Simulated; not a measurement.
**Geometry relaxation, with input and output: B2P (part 1 of 2)**

- system: B2P (I4₁/amd, 6 atoms in the cell)
- method: DFT, PBE, plane waves, PAW, no spin polarisation

The structure was made by swapping elements on the sites of another compound; it need not be a known phase. Figures and captions count atoms from 1; the log counts them from 0 in places.

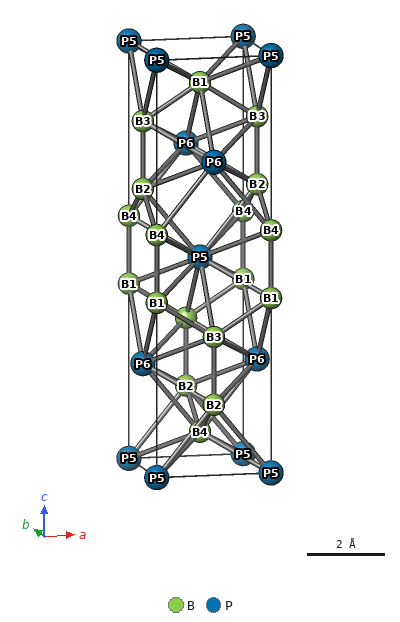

*The input geometry (ball-and-stick view of the cell 2 times as large as that of the calculation, set on its symmetry axes, seen slightly off an axis; atoms are numbered from 1 in the order of the input).*

Input
```yaml
crystal:
  lattice:
    - [-1.5433167977, 1.5433167977, 5.5559497218]
    - [1.5433167977, -1.5433167977, 5.5559497218]
    - [1.5433167977, 1.5433167977, -5.5559497218]
  atoms:
    - { symbol: B, position: [0.4187804901, 0.4187804901, 0.0] }
    - { symbol: B, position: [0.1687804901, 0.6687804901, 0.5] }
    - { symbol: B, position: [0.3312195099, 0.8312195099, 0.5] }
    - { symbol: B, position: [0.5812195099, 0.5812195099, 0.0] }
    - { symbol: P, position: [0.0, 0.0, 0.0] }
    - { symbol: P, position: [0.75, 0.25, 0.5] }
basis:
  ecutwfc: "350 eV"
kpoints:
  mp_grid: { grid: [8, 8, 8] }
hamiltonian:
  xc: pbe
scf:
  occupations: { method: gaussian, width: 0.1 }
output:
  forces: true
  eigenvalues: true
  stress: true
relax:
  adjacent_minimum: "off"
  f_tol: 0.01
  max_steps: 80
  cell: { stress_tol: 0.05 }
```

Hardware: 1 thread of Arm Neoverse V1, 24 GiB of memory available, shared host.

Run as:
```bash
dft run input.yaml --threads 1 --pin off --max-ram 2560MiB --backend cpu --events-out ev --progress --plain --runs-dir out
```

Output
```
Warning: basis.ecutwfc = 350 eV is below the records' recommended 420 eV, and the density's cutoff is lower with it unless basis.ecutrho_ratio is high enough to keep the records' density cutoff: compare with a run at a higher cutoff
The last accepted step is kept in [file] (removed where the run ends without a failure and the disk answers)
basis.fft_grid_basis auto: the FFT boxes are laid along the combinations [[1, 0, 1], [0, 1, 1], [0, 0, 1]] of the cell's own vectors, 3.087, 3.087 and 5.969 Å long. The dense box has 20×20×40 points. Along the cell's own vectors, as sized, it would have 40×40×40, 4.00 times as many. Of the 16 symmetry operations that the crystal satisfies within crystal.symmetry.tolerance (time reversal apart; of a slab, those that keep its plane) the dense box along the cell's own vectors carries 16, and the one as laid loses 12 of those. basis.fft_grid_basis: typed keeps the cell's own vectors: state it where this run's energies or levels are differenced outside the engine with another run's, or held beside a run that keeps those vectors.
Engine: dft, aarch64-unknown-linux-gnu
Pseudopotentials: kind: paw
Pseudopotential: B, paw, valence charge 3, recommended cutoff 420 eV (normal), B.paw
Pseudopotential: P, paw, valence charge 5, recommended cutoff 420 eV (normal), P.paw
Functional definition: PBE
  parameter kappa = 0.804
  parameter beta = 0.06672455060314922
  exchange = pbe_x(kappa = kappa, mu = beta*pi^2/3)
  correlation = pbe_c(beta = beta)
Crystal: 6 atoms, lattice volume = 52.933 Å³
Basis set: ecut = 350 eV, 781 PW (Γ), FFT grids on a1+a3, a2+a3, a3, exchange–correlation on 40×40×80 points (8 copies of the dense FFT grid, shifted against one another)
Bands: 17, of which v1, the nominal top of the filled ones, is band 11 counted from 1 (10 counted from 0)
Symmetry: 16 space group operations
Space group: I41/amd (ITA 141), of the structure as read, at distance tolerance 3.8e-5 Å
k-points: 59 of 512
Non-local potential: B, projectors of the file, l = 0: 2, l = 1: 2, l = 2: 1
Non-local potential: P, projectors of the file, l = 0: 2, l = 1: 2, l = 2: 2
PAW form: soft (Blöchl's): semilocal exchange-correlation on the pseudo side does not see the compensation charge
PAW one-centre angular grid: B, 110 points (default); XC on 64 Gauss nodes
PAW one-centre angular grid: P, 110 points (default); XC on 64 Gauss nodes
Initial density: superposition of atomic densities (neutral atoms: chi_scale 0, normalization atom), corrected by the library's trained network
Initial wavefunctions: pseudopotential atomic-orbital guess
Functional: x = pbe(κ = 0.804, μ = 0.2195149727645171), c = pbe(β = 0.06672455060314922)
SCF iter   1: F=—  HF=-2129.487646 eV  |F-HF|=—  |Δ(HF+E_count)|=         —  Δρ=4.60e-3  dr2=8.15e-3  ethr=1.77e-3  ⟨swp⟩=5.3  Hψ=5636  notcnv=0
preconditioner: auto → Kerker (q_TF=auto, 2.357 Å⁻¹)  [metal: Δε(μ)=0.085 eV  Ē_g=10.204 eV  σ=0.100 eV  W_gap=0.43  n_scr=12 (ndim 8)  ℏωp=23.9 eV  f_vac=0.000  D(μ)=1.19/eV (n_scr^D=2)]
SCF iter   2: F=—  HF=-2129.487508 eV  |F-HF|=—  |Δ(HF+E_count)|=   1.38e-4  Δρ=2.72e-3  dr2=2.72e-3  ethr=3.70e-5  ⟨swp⟩=1.2  Hψ=1553  notcnv=0  defer=2
SCF iter   3: F=—  HF=-2129.487346 eV  |F-HF|=—  |Δ(HF+E_count)|=   1.62e-4  Δρ=3.06e-4  dr2=4.61e-5  ethr=1.24e-5  ⟨swp⟩=2.2  Hψ=1594  notcnv=0  defer=2
SCF iter   4: F=—  HF=-2129.487329 eV  |F-HF|=—  |Δ(HF+E_count)|=   1.73e-5  Δρ=9.65e-5  dr2=2.63e-6  ethr=2.09e-7  ⟨swp⟩=2.3  Hψ=1601  notcnv=0  defer=2
iter 5 did not close the SCF: its close was put off for the readings that it lacked (scf_convergence_deferred on its scf_iter line)
SCF iter   5: F=-2129.487329 eV  HF=-2129.487329 eV  |F-HF|=6.50e-9  |Δ(HF+E_count)|=   7.28e-7  Δρ=6.87e-6  dr2=1.40e-8  ethr=1.19e-8  ⟨swp⟩=2.0  Hψ=1590  notcnv=0  defer=2
SCF iter   6: F=-2129.487329 eV  HF=-2129.487329 eV  |F-HF|=1.93e-10  |Δ(HF+E_count)|=   7.98e-9  Δρ=1.26e-6  dr2=5.02e-10  ethr=6.38e-11  ⟨swp⟩=4.2  Hψ=4186  notcnv=0
SCF 1 converged in 6 iterations: F = -2129.487329 eV  dr2 = 5.02e-10
  greatest PAW one-centre occupation: 0.840 electrons in one spin orbital (limit 2), on the P atom at site 5 (counted from 0), in its partial waves of l = 0
relax step   1: F+E_penalty+E_count = -2129.48732945 eV  Δ(F+E_penalty+E_count) = +0.000e0 eV  max|allowed force component| = 3.656e-2 eV/Å  Δτ_max = 0.0000 Å  P = -0.223 GPa  Ω = 52.933 Å³  (6 SCF iters, dr2 threshold 1.00e-7 eV, accepted)
Crystal: 6 atoms, lattice volume = 52.890 Å³
Initial density: handed on by an earlier stage of this run
Initial wavefunctions: those handed on with the density
iter 1 solved again at ethr=3.58e-8 eV; its pass at ethr=3.10e-3 eV (dr2=7.87e-6 eV) is discarded
SCF iter   1: F=—  HF=-2129.487905 eV  |F-HF|=—  |Δ(HF+E_count)|=         —  Δρ=1.33e-4  dr2=8.18e-6  ethr=3.58e-8  ⟨swp⟩=2.3  Hψ=6213  notcnv=0
preconditioner: auto → Kerker (q_TF=auto, 2.357 Å⁻¹)  [metal: Δε(μ)=0.088 eV  Ē_g=10.214 eV  σ=0.100 eV  W_gap=0.45  n_scr=12 (ndim 8)  ℏωp=23.9 eV  f_vac=0.000  D(μ)=1.17/eV (n_scr^D=2)]
SCF iter   2: F=—  HF=-2129.487892 eV  |F-HF|=—  |Δ(HF+E_count)|=   1.27e-5  Δρ=7.93e-5  dr2=2.92e-6  ethr=3.58e-8  ⟨swp⟩=1.0  Hψ=1003  notcnv=0
SCF iter   3: F=-2129.487891 eV  HF=-2129.487891 eV  |F-HF|=1.11e-9  |Δ(HF+E_count)|=   7.57e-7  Δρ=6.96e-6  dr2=1.59e-8  ethr=1.23e-9  ⟨swp⟩=3.5  Hψ=4539  notcnv=0
SCF 2 converged in 3 iterations: F = -2129.487891 eV  dr2 = 1.59e-8
relax step   2: F+E_penalty+E_count = -2129.48789131 eV  Δ(F+E_penalty+E_count) = -5.619e-4 eV  max|allowed force component| = 2.427e-2 eV/Å  Δτ_max = 0.0008 Å  P = -0.126 GPa  Ω = 52.890 Å³  energy of the carried Pulay correction = +3.775e-4 eV  (3 SCF iters, dr2 threshold 2.70e-7 eV, accepted)
Crystal: 6 atoms, lattice volume = 52.832 Å³
iter 1 solved again at ethr=2.57e-7 eV; its pass at ethr=3.10e-3 eV (dr2=5.65e-5 eV) is discarded
SCF iter   1: F=—  HF=-2129.488500 eV  |F-HF|=—  |Δ(HF+E_count)|=         —  Δρ=2.94e-4  dr2=5.73e-5  ethr=2.57e-7  ⟨swp⟩=1.2  Hψ=5522  notcnv=0
preconditioner: auto → Kerker (q_TF=auto, 2.358 Å⁻¹)  [metal: Δε(μ)=0.093 eV  Ē_g=10.223 eV  σ=0.100 eV  W_gap=0.47  n_scr=12 (ndim 8)  ℏωp=24.0 eV  f_vac=0.000  D(μ)=1.17/eV (n_scr^D=2)]
SCF iter   2: F=—  HF=-2129.488475 eV  |F-HF|=—  |Δ(HF+E_count)|=   2.56e-5  Δρ=1.58e-4  dr2=1.63e-5  ethr=2.57e-7  ⟨swp⟩=1.1  Hψ=1022  notcnv=0
SCF iter   3: F=—  HF=-2129.488467 eV  |F-HF|=—  |Δ(HF+E_count)|=   7.68e-6  Δρ=1.44e-5  dr2=1.12e-7  ethr=7.39e-8  ⟨swp⟩=2.6  Hψ=1629  notcnv=0
SCF iter   4: F=-2129.488467 eV  HF=-2129.488467 eV  |F-HF|=4.91e-11  |Δ(HF+E_count)|=   1.64e-8  Δρ=4.35e-6  dr2=6.61e-9  ethr=2.33e-10  ⟨swp⟩=4.7  Hψ=3938  notcnv=0
SCF 3 converged in 4 iterations: F = -2129.488467 eV  dr2 = 6.61e-9
relax step   3: F+E_penalty+E_count = -2129.48846682 eV  Δ(F+E_penalty+E_count) = -5.755e-4 eV  max|allowed force component| = 7.348e-4 eV/Å  Δτ_max = 0.0012 Å  P = +0.061 GPa  Ω = 52.832 Å³  energy of the carried Pulay correction = +8.815e-4 eV  (4 SCF iters, dr2 threshold 5.13e-8 eV, accepted)
Crystal: 6 atoms, lattice volume = 52.851 Å³
iter 1 solved again at ethr=1.71e-8 eV; its pass at ethr=3.10e-3 eV (dr2=3.77e-6 eV) is discarded
SCF iter   1: F=—  HF=-2129.488312 eV  |F-HF|=—  |Δ(HF+E_count)|=         —  Δρ=6.42e-5  dr2=3.77e-6  ethr=1.71e-8  ⟨swp⟩=1.2  Hψ=5519  notcnv=0
preconditioner: auto → Kerker (q_TF=auto, 2.358 Å⁻¹)  [metal: Δε(μ)=0.090 eV  Ē_g=10.221 eV  σ=0.100 eV  W_gap=0.45  n_scr=12 (ndim 8)  ℏωp=24.0 eV  f_vac=0.000  D(μ)=1.18/eV (n_scr^D=2)]
SCF iter   2: F=—  HF=-2129.488299 eV  |F-HF|=—  |Δ(HF+E_count)|=   1.24e-5  Δρ=2.79e-5  dr2=6.86e-7  ethr=1.71e-8  ⟨swp⟩=1.4  Hψ=1132  notcnv=0
SCF iter   3: F=-2129.488299 eV  HF=-2129.488299 eV  |F-HF|=4.73e-9  |Δ(HF+E_count)|=   2.23e-7  Δρ=5.11e-6  dr2=1.28e-8  ethr=1.01e-10  ⟨swp⟩=2.9  Hψ=3992  notcnv=0
SCF 4 converged in 3 iterations: F = -2129.488299 eV  dr2 = 1.28e-8
relax step   4: F+E_penalty+E_count = -2129.48829905 eV  Δ(F+E_penalty+E_count) = +1.678e-4 eV  max|allowed force component| = 5.223e-4 eV/Å  Δτ_max = 0.0001 Å  P = -0.010 GPa  Ω = 52.851 Å³  energy of the carried Pulay correction = +7.101e-4 eV  (3 SCF iters, dr2 threshold 2.23e-8 eV, accepted)
Initial wavefunctions: pseudopotential atomic-orbital guess (no wavefunctions were taken with the density)
iter 1 solved again at ethr=4.85e-8 eV; its pass at ethr=3.10e-3 eV (dr2=1.07e-5 eV) is discarded
SCF iter   1: F=—  HF=-2129.487737 eV  |F-HF|=—  |Δ(HF+E_count)|=         —  Δρ=1.22e-5  dr2=2.57e-8  ethr=4.85e-8  ⟨swp⟩=3.1  Hψ=8438  notcnv=0
preconditioner: auto → Kerker (q_TF=auto, 2.358 Å⁻¹)  [metal: Δε(μ)=0.091 eV  Ē_g=10.221 eV  σ=0.100 eV  W_gap=0.46  n_scr=12 (ndim 8)  ℏωp=24.0 eV  f_vac=0.000  D(μ)=1.18/eV (n_scr^D=2)]
SCF iter   2: F=—  HF=-2129.487725 eV  |F-HF|=—  |Δ(HF+E_count)|=   1.15e-5  Δρ=6.84e-6  dr2=9.45e-9  ethr=1.17e-10  ⟨swp⟩=2.4  Hψ=1641  notcnv=0
SCF iter   3: F=—  HF=-2129.487725 eV  |F-HF|=—  |Δ(HF+E_count)|=   9.93e-9  Δρ=7.93e-7  dr2=2.66e-10  ethr=4.30e-11  ⟨swp⟩=2.9  Hψ=1704  notcnv=0
SCF iter   4: F=-2129.487725 eV  HF=-2129.487725 eV  |F-HF|=3.18e-12  |Δ(HF+E_count)|=  1.05e-11  Δρ=3.11e-7  dr2=3.04e-11  ethr=1.00e-12  ⟨swp⟩=5.0  Hψ=4311  notcnv=0
SCF 5 converged in 4 iterations: F = -2129.487725 eV  dr2 = 3.04e-11
relax step   5: F+E_penalty+E_count = -2129.48772530 eV  Δ(F+E_penalty+E_count) = +5.738e-4 eV  max|allowed force component| = 4.197e-4 eV/Å  Δτ_max = 0.0000 Å  P = -0.019 GPa  Ω = 52.851 Å³  stress off target by 8.43e-2 GPa  SCF on the basis re-selected at this cell (its energy is not comparable with the rows above)  (4 SCF iters)
basis re-selected at this cell: Δ(F+E_penalty+E_count) = +5.738e-4 eV, ΔP = -0.009 GPa vs the last step (what re-selecting the basis moved, of the pressure what is left beyond the Pulay correction that the steps carried, after the strain that the cell walked since its last selection, with what the two solves' SCF thresholds leave and, on support functions, any second-order correction that the steps lacked; it is no measure of the basis error at this ecutwfc). This SCF's stress stands 8.43e-2 GPa from its target on what of the cell is left free (relax.cell.stress_tol is 5.00e-2 GPa) and its largest allowed force component is 4.20e-4 eV/Å (relax.f_tol is 1.00e-2 eV/Å): not within both, so this SCF does not close the relaxation
Crystal: 6 atoms, lattice volume = 52.841 Å³
iter 1 solved again at ethr=3.71e-9 eV; its pass at ethr=3.10e-3 eV (dr2=8.16e-7 eV) is discarded
SCF iter   1: F=—  HF=-2129.487820 eV  |F-HF|=—  |Δ(HF+E_count)|=         —  Δρ=5.39e-5  dr2=9.18e-7  ethr=3.71e-9  ⟨swp⟩=2.3  Hψ=6215  notcnv=0
preconditioner: auto → Kerker (q_TF=auto, 2.358 Å⁻¹)  [metal: Δε(μ)=0.090 eV  Ē_g=10.222 eV  σ=0.100 eV  W_gap=0.45  n_scr=12 (ndim 8)  ℏωp=24.0 eV  f_vac=0.000  D(μ)=1.19/eV (n_scr^D=2)]
SCF iter   2: F=—  HF=-2129.487808 eV  |F-HF|=—  |Δ(HF+E_count)|=   1.16e-5  Δρ=3.10e-5  dr2=2.99e-7  ethr=3.71e-9  ⟨swp⟩=1.0  Hψ=1003  notcnv=0
SCF iter   3: F=-2129.487808 eV  HF=-2129.487808 eV  |F-HF|=4.77e-11  |Δ(HF+E_count)|=   6.37e-8  Δρ=1.92e-6  dr2=1.42e-9  ethr=8.08e-11  ⟨swp⟩=3.3  Hψ=4071  notcnv=0
SCF 6 converged in 3 iterations: F = -2129.487808 eV  dr2 = 1.42e-9
relax step   6: F+E_penalty+E_count = -2129.48780839 eV  Δ(F+E_penalty+E_count) = -8.309e-5 eV  max|allowed force component| = 6.816e-4 eV/Å  Δτ_max = 0.0001 Å  P = -0.002 GPa  Ω = 52.841 Å³  energy of the carried Pulay correction = +7.441e-5 eV  (3 SCF iters, dr2 threshold 1.78e-8 eV, accepted)
iter 1 solved again at ethr=5.10e-8 eV; its pass at ethr=3.10e-3 eV (dr2=1.12e-5 eV) is discarded
SCF iter   1: F=—  HF=-2129.487808 eV  |F-HF|=—  |Δ(HF+E_count)|=         —  Δρ=2.73e-6  dr2=1.76e-9  ethr=5.10e-8  ⟨swp⟩=3.1  Hψ=8424  notcnv=0
eigensolver tolerance schedule: the retry pair's looser diagonalisation over-reported the residual by 6376.34 of it (diagonalisation noise at 0.12 of the residual, at the tolerance the schedule requests for it); recorded, not acted on — ethr = c·dr2/N_el stays at c = 1.0e-1
SCF iter   2: F=—  HF=-2129.487796 eV  |F-HF|=—  |Δ(HF+E_count)|=   1.23e-5  Δρ=1.47e-6  dr2=6.31e-10  ethr=8.00e-12  ⟨swp⟩=2.4  Hψ=1729  notcnv=0
SCF iter   3: F=—  HF=-2129.487796 eV  |F-HF|=—  |Δ(HF+E_count)|=  1.88e-10  Δρ=4.86e-7  dr2=7.91e-11  ethr=2.87e-12  ⟨swp⟩=1.0  Hψ=1003  notcnv=0
SCF iter   4: F=-2129.487796 eV  HF=-2129.487796 eV  |F-HF|=9.09e-13  |Δ(HF+E_count)|=  1.14e-11  Δρ=1.33e-7  dr2=4.31e-12  ethr=1.00e-12  ⟨swp⟩=4.9  Hψ=4104  notcnv=0
SCF 7 converged in 4 iterations: F = -2129.487796 eV  dr2 = 4.31e-12
relax step   7: F+E_penalty+E_count = -2129.48779557 eV  Δ(F+E_penalty+E_count) = +1.282e-5 eV  max|allowed force component| = 7.020e-4 eV/Å  Δτ_max = 0.0000 Å  P = -0.003 GPa  Ω = 52.841 Å³  stress off target by 9.62e-3 GPa  SCF on the basis re-selected at this cell (its energy is not comparable with the rows above)  (4 SCF iters)
```

The run behind this (6 atoms in its input) took 17 s of wall time on one thread of Arm Neoverse V1. The machine was shared, so the time is rough. The program was a development build.
